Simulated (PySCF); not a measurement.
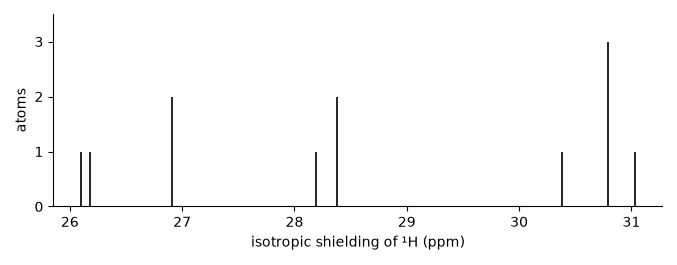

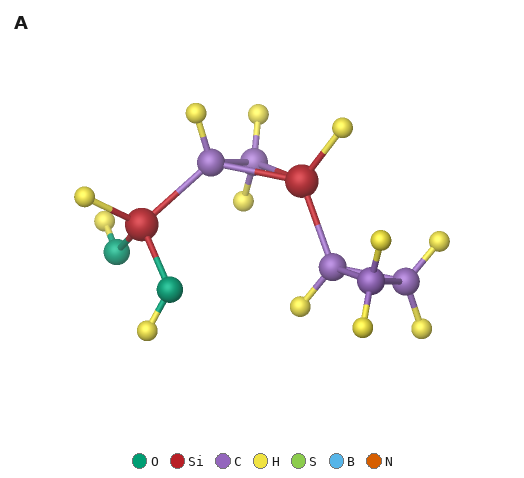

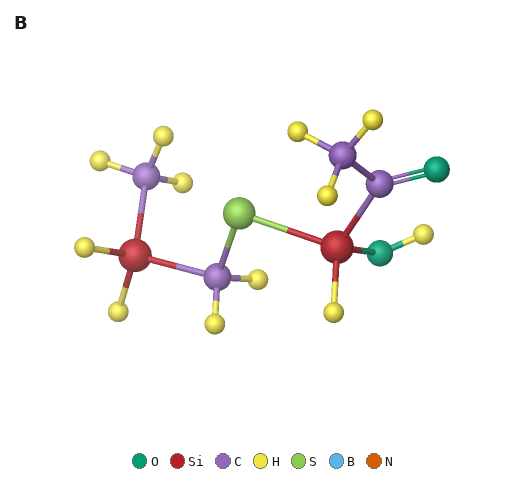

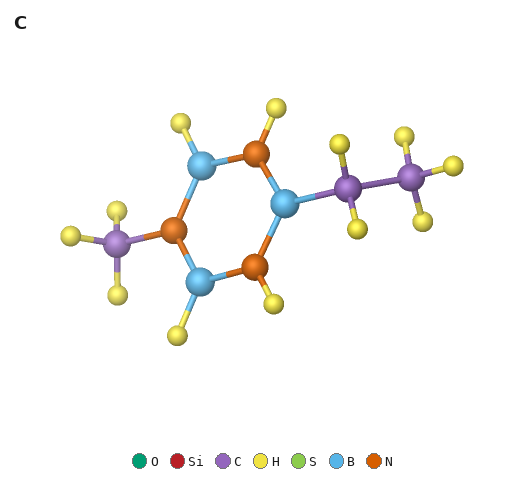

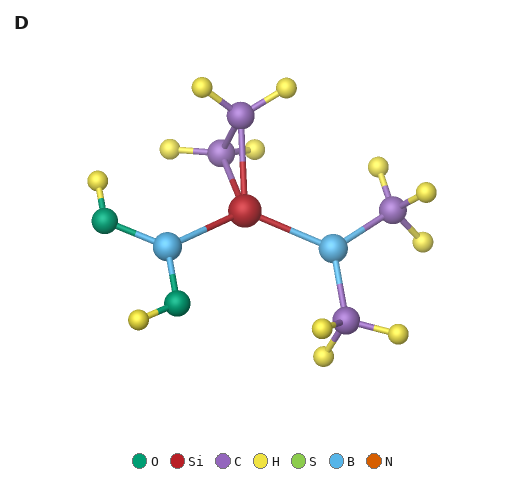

The sticks are computed shieldings of one of the molecules, for one fixed geometry (GFN2-xTB) with near-equal lines merged to their mean. Low shielding means a high chemical shift. Method: GIAO PBE0/pcSseg-1 NMR shielding, non-relativistic, gas phase (PySCF 2.14.0).

> Which molecule gives this pattern?

C, `CCB1NBN(C)BN1`. Its 12 H atoms give lines at 26.10, 26.18, 26.91 (2 atoms), 28.19, 28.38 (2 atoms), 30.38, 30.79 (3 atoms), 31.03 ppm.

The geometry is semi-empirical. Around B, Si such bond lengths and angles can be off by a tenth of an ångström or more and by several degrees, and values that hang on the shape move with them.

Cost: 4 timed runs behind this (PBE0/pcSseg-1 NMR shielding; inputs of 21 atoms) took 76 s to 2.1 min of wall time each, on one thread of Arm Neoverse N1. The hosts were shared with other jobs.
